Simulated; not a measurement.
Single-point calculation, with input and output: MoSi2

The run: single-point calculation of MoSi2 (I4/mmm, 3 atoms in the cell). Method and program: DFT, PBEsol, all-electron LAPW, scalar-relativistic, no spin polarisation.

It belongs to a series of runs on one base structure; here: volume scaled by 0.8, LAPW.

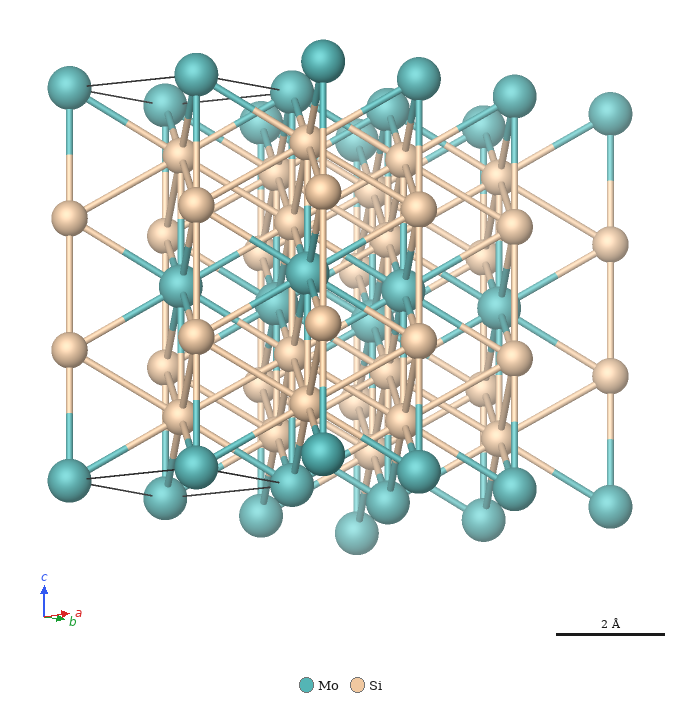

**Figure 1.** The structure as given in the input (ball-and-stick view of the cell 2 times as large as that of the calculation, set on its symmetry axes, repeated 2 × 3 × 1, seen at an oblique angle). An atom can appear more than once, as a periodic image. Near neighbours in the periodic cell (some may lie outside the picture): Mo has 10 Si at 2.42 to 2.44 Å; Si has 5 Mo at 2.42 to 2.44 Å and 5 Si at 2.41 to 2.46 Å.

**Summary**

| quantity | value |
| --- | --- |
| outcome | converged |
| space group (tolerance 0.01 Å) | I4/mmm (139) |
| electrons in bands (core shells apart) | 54 |
| free energy | −125875.4355 eV |
| Fermi energy | 23.390 eV |
| pressure | 78.73 GPa |
| largest force (length of the vector) | 0.002 eV/Å |
| hardware | 1 thread of Intel Xeon @ 2.50GHz (Skylake/Cascade Lake), 189 GiB of memory available, shared host |
| wall time | 2.8 min |
| peak memory | 0.9 GiB |

The cell is under a pressure of 79 GPa at this level, so it is not at its equilibrium volume.

**Input file**
```yaml
crystal:
  lattice:
    - [-1.4719059092, 1.4719059092, 3.6731556425]
    - [1.4719059092, -1.4719059092, 3.6731556425]
    - [1.4719059092, 1.4719059092, -3.6731556425]
  atoms:
    - { symbol: Mo, position: [0.0, 0.0, 0.0] }
    - { symbol: Si, position: [0.3323497185, 0.3323497185, 0.0] }
    - { symbol: Si, position: [-0.3323497185, -0.3323497185, 0.0] }
kpoints:
  mp_grid: { grid: [14, 14, 14] }
scf:
  occupations: { method: fermi_dirac, width: 0.05 }
hamiltonian:
  xc: pbesol
  pseudopotentials: { kind: all_electron, lapw: { basis_error: 0.001 } }
output:
  forces: true
  stress: true
  eigenvalues: true
  populations: true
```

Command:
```bash
dft run input.yaml --threads 1 --pin off --max-ram 3072MiB --backend cpu --events-out ev --progress --plain --runs-dir out
```

**Log**
```
Mo: projections on atomic orbitals take those of the free atom 1s2 2s2 2p6 3s2 3p6 3d10 4s2 4p6 4d5 5s1, of charge +0.00 (hamiltonian.pseudopotentials.projection_atoms)
Si: projections on atomic orbitals take those of the free atom 1s2 2s2 2p6 3s2 3p2, of charge +0.00 (hamiltonian.pseudopotentials.projection_atoms)
LAPW: plane waves up to 8.408 Å⁻¹, error target 1.0e-3 eV per atom; small_component_spin mean_spin; Si in spheres of 1.099 Å, 12 of its electrons in bands, Dirac shells []; Mo in spheres of 1.320 Å, 30 of its electrons in bands, Dirac shells [] (how accurate: hamiltonian.pseudopotentials.lapw.basis_error, Limitations)
Engine: dft, x86_64-unknown-linux-gnu
Pseudopotentials: kind: all_electron
Pseudopotential: Mo, LAPW, valence charge 30, lapw/all_electron/scalar/gaussian/Mo, Koelling and Harmon's equation, gaussian nucleus
Pseudopotential: Si, LAPW, valence charge 12, lapw/all_electron/scalar/gaussian/Si, Koelling and Harmon's equation, gaussian nucleus
Functional definition: PBEsol
  exchange = pbesol_x
  correlation = pbesol_c
Crystal: 3 atoms, lattice volume = 31.832 Å³
Basis set: ecut = 269.34141138658396 eV, 309 PW (Γ), FFT grids on a1+a3, a2+a3, a3, exchange–correlation at level 2
Bands: 33, of which v1, the nominal top of the filled ones, is band 27 counted from 1 (26 counted from 0)
Symmetry: 16 space group operations
Space group: I4/mmm (ITA 139), of the structure as read, at distance tolerance 3.2e-5 Å
k-points: 244 of 2744
Non-local potential: Mo, projectors of the file, none
Non-local potential: Si, projectors of the file, none
Initial density: superposition of atomic densities (chi_scale 0.1, normalization cell, long waves kept (reshape's long-wave potential 0.00 eV rms))
Initial wavefunctions: plane waves of lowest kinetic energy (no species holds an atomic orbital)
Functional: x = pbesol(κ = 0.804, μ = 0.12345679012345678), c = pbesol(β = 0.046)
iter 1 solved again at ethr=1.25e-3 eV; its pass at ethr=1.00e-1 eV (dr2=6.73e-1 eV) is discarded
SCF iter   1: F=—  HF=-125876.065232 eV  |F-HF|=—  |Δ(HF+E_count)|=         —  Δρ=4.77e-2  dr2=6.74e-1  ethr=1.25e-3  ⟨swp⟩=2.1  Hψ=52024  notcnv=0
preconditioner: auto → Kerker (q_TF=auto, 2.980 Å⁻¹)  [metal: Δε(μ)=0.018 eV  Ē_g=10.857 eV  σ=0.050 eV  W_gap=0.09  n_scr=10 (ndim 8)  ℏωp=24.6 eV  f_vac=0.000  D(μ)=0.23/eV (n_scr^D=0)]
SCF iter   2: F=—  HF=-125875.511594 eV  |F-HF|=—  |Δ(HF+E_count)|=   5.54e-1  Δρ=2.12e-2  dr2=1.53e-1  ethr=1.25e-3  ⟨swp⟩=2.9  Hψ=24354  notcnv=0
SCF iter   3: F=—  HF=-125875.451508 eV  |F-HF|=—  |Δ(HF+E_count)|=   6.01e-2  Δρ=1.48e-2  dr2=4.47e-2  ethr=2.84e-4  ⟨swp⟩=2.0  Hψ=23752  notcnv=0
iter 4 solved again at ethr=6.77e-6 eV; its pass at ethr=8.28e-5 eV (dr2=3.65e-3 eV) is discarded
SCF iter   4: F=—  HF=-125875.436057 eV  |F-HF|=—  |Δ(HF+E_count)|=         —  Δρ=3.57e-3  dr2=3.65e-3  ethr=6.77e-6  ⟨swp⟩=2.0  Hψ=39255  notcnv=0
the basis was enlarged: its passes take 323.9 KiB over the memory plan, 1 of 1 planned eigensolver slots
SCF iter   5: F=—  HF=-125875.435847 eV  |F-HF|=—  |Δ(HF+E_count)|=   2.10e-4  Δρ=1.32e-3  dr2=8.04e-4  ethr=6.76e-6  ⟨swp⟩=2.0  Hψ=22472  notcnv=0
SCF iter   6: F=—  HF=-125875.435502 eV  |F-HF|=—  |Δ(HF+E_count)|=   3.46e-4  Δρ=3.70e-4  dr2=7.60e-5  ethr=1.49e-6  ⟨swp⟩=2.0  Hψ=22463  notcnv=0
SCF iter   7: F=—  HF=-125875.435489 eV  |F-HF|=—  |Δ(HF+E_count)|=   1.29e-5  Δρ=4.44e-5  dr2=2.64e-7  ethr=1.41e-7  ⟨swp⟩=2.0  Hψ=22463  notcnv=0
SCF iter   8: F=—  HF=-125875.435488 eV  |F-HF|=—  |Δ(HF+E_count)|=   1.18e-6  Δρ=1.90e-5  dr2=2.39e-7  ethr=4.89e-10  ⟨swp⟩=3.0  Hψ=23791  notcnv=0
SCF iter   9: F=-125875.435488 eV  HF=-125875.435488 eV  |F-HF|=3.90e-8  |Δ(HF+E_count)|=   6.26e-8  Δρ=7.22e-6  dr2=3.31e-8  ethr=4.42e-10  ⟨swp⟩=2.0  Hψ=22463  notcnv=0
SCF 1 converged in 9 iterations: F = -125875.435488 eV  dr2 = 3.31e-8
SCF converged after 9 iterations
Free energy (F): -125875.435488 eV
Harris-Foulkes:  -125875.435488 eV  (|F-HF|=3.90e-8)
Internal energy: -125875.433419 eV  (E = F + TS)
E sigma→0 (E₀):  -125875.434453 eV
Entropy (-TS):   -0.002069 eV (-0.690 meV/atom)
Fermi energy:    23.390255 eV
--- Per-component energies (eV) ---
  E_band       = -5171.164174
  E_kinetic    = 129950.115651
  E_xc         = -4434.436792
  E_electrostatic = -251391.112278  (all electrons and nuclei)
  E_smearing   = -0.002069  (= −TS)
  E_closure    = 0.000000  (closes the sum)
  E_atoms      = -125851.974525  (free atoms, spherical and without spin; not in F)
  Σ components = -125875.435488   (vs F -125875.435488, Δ=0.00e0)
  Basis errors (estimates in eV, not in F): energy 3.2e-4 per atom: plane waves 2.8e-4 (1.5e-4 summed), levels above the bands 6.8e-60, relativity 1.3e-8, radial functions 4.3e-5, core shells 4.5e-7; eigenvalues (radial functions only) 1.3e-6; not estimated: angular momenta, meshes, grids; target (lapw.basis_error) 1.0e-3; muffin-tin radii Si 1.099 Å, Mo 1.320 Å
--- Forces (eV/Å), atoms counted from 1 ---
  atom   1  Mo    -0.00000000    -0.00000000     0.00000000
  atom   2  Si     0.00000000    -0.00000000    -0.00164730
  atom   3  Si    -0.00000000    -0.00000000     0.00164730
  max |Σ_I F_I| component: 5.64e-18 eV/Å
--- Stress (GPa, compression-positive) ---
       78.689232       0.000000       0.000000
        0.000000      78.689232       0.000000
        0.000000       0.000000      78.798527
  P = ⅓ Tr σ = 78.7257 GPa (787.257 kbar)
--- Band table (eV; the first three rows and the last of 244) ---
  k-point 0: bands = ["-350.9904", "-350.9904", "-350.9787", "-193.1632", "-193.1477", "-193.1333", "-193.1287", "-193.1287", "-110.3141", "-110.3073", "-66.5939", "-66.5939", "-66.5792", "-66.5792", "-66.5790", "-66.5607", "-36.9755", "-11.4034", "-11.0656", "-11.0656", "8.0365", "15.4666", "19.0664", "20.1195", "20.1195", "20.1285", "24.0586", "25.5324", "28.0344", "28.0344", "28.2554", "28.6793", "29.8802"]
  k-point 1: bands = ["-350.9904", "-350.9904", "-350.9787", "-193.1632", "-193.1477", "-193.1333", "-193.1287", "-193.1287", "-110.3140", "-110.3075", "-66.5941", "-66.5933", "-66.5820", "-66.5792", "-66.5769", "-66.5607", "-36.9697", "-11.3964", "-11.0989", "-11.0926", "8.2341", "15.6599", "19.1007", "19.1756", "19.5266", "21.1707", "23.2914", "26.2305", "27.6740", "27.8839", "28.1447", "29.0723", "30.0131"]
  k-point 2: bands = ["-350.9904", "-350.9904", "-350.9787", "-193.1632", "-193.1477", "-193.1333", "-193.1287", "-193.1287", "-110.3136", "-110.3078", "-66.5946", "-66.5916", "-66.5855", "-66.5792", "-66.5754", "-66.5608", "-36.9536", "-11.3772", "-11.1880", "-11.1676", "8.8074", "16.1718", "18.2790", "18.3473", "19.4994", "21.7094", "21.8721", "27.2534", "27.3531", "27.8513", "28.3865", "29.3748", "30.7974"]
  k-point 243: bands = ["-350.9904", "-350.9904", "-350.9787", "-193.1632", "-193.1477", "-193.1333", "-193.1287", "-193.1287", "-110.3131", "-110.3084", "-66.5947", "-66.5947", "-66.5785", "-66.5785", "-66.5700", "-66.5697", "-36.9726", "-11.4828", "-11.0699", "-11.0699", "10.3171", "12.0997", "18.4078", "20.2742", "22.5795", "22.5795", "23.1029", "23.1029", "24.2633", "28.7598", "29.3232", "31.7105", "32.8786"]
--- Löwdin populations: 3 sites ---
  site symbol       q [e]
     0     Mo     42.2944
     1     Si     13.7418
     2     Si     13.7418
  spilling = 0.003171 (of n_electrons = 70.000000)
```

**File populations.tsv**
```
# site	symbol	l	j	q
# orbitals = lowdin
# n_electrons = 70.000000
# spilling = 0.003171
# projection_atom_Mo: 1s2 2s2 2p6 3s2 3p6 3d10 4s2 4p6 4d5 5s1
# projection_atom_Si: 1s2 2s2 2p6 3s2 3p2
0	Mo	0_1S	-	1.999992
0	Mo	0_2S	-	1.999638
0	Mo	0_3S	-	1.993673
0	Mo	0_4S	-	1.898085
0	Mo	0_5S	-	0.443374
0	Mo	1_2P	-	5.999999
0	Mo	1_3P	-	5.999863
0	Mo	1_4P	-	5.979232
0	Mo	2_3D	-	9.999933
0	Mo	2_4D	-	5.980660
1	Si	0_1S	-	1.999703
1	Si	0_2S	-	1.977657
1	Si	0_3S	-	1.027830
1	Si	1_2P	-	5.994322
1	Si	1_3P	-	2.742293
2	Si	0_1S	-	1.999703
2	Si	0_2S	-	1.977657
2	Si	0_3S	-	1.027830
2	Si	1_2P	-	5.994322
2	Si	1_3P	-	2.742293
```
